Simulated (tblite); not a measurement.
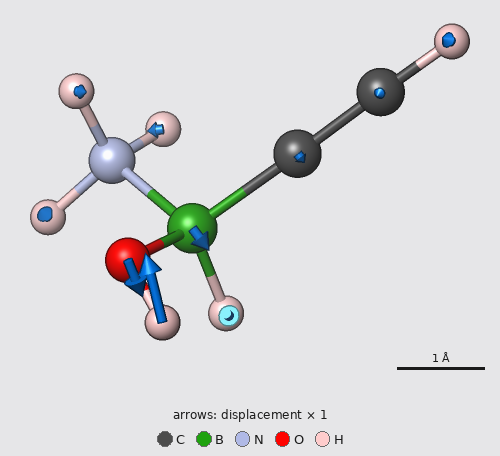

This is a relaxation of C2H6BNO. The starting structure is drawn; blue arrows show the displacements, at their true length. The two geometries are superimposed by the best rigid fit.

Style: ball-and-stick. Shown from a free direction.

Method: GFN2-xTB geometry optimisation, gas phase in tblite 0.8.0. 

What did the optimiser do to the structure, and how much energy did it gain?

The largest move after the best rigid fit is that of an H atom, 0.85 Å. Largest moves by element: H 0.85 Å, O 0.50 Å, B 0.34 Å, C 0.14 Å, N 0.04 Å. Near-neighbour distances that change, for instance: B–N 1.551 → 1.816 Å, B–O 1.459 → 1.406 Å, H–N 1.054 → 1.013 Å, C–C 1.237 → 1.202 Å. Bond angles that change, for instance: C–B–H 108.1° → 116.8°, C–B–N 109.5° → 101.0°, N–B–H 109.5° → 101.2°. Groups turn about B–O by about 110°. After 103 geometry steps the energy has fallen by 46.0 kJ/mol. Cost: 0.38 s on 1 thread of Arm Neoverse V1, with other jobs on the host.
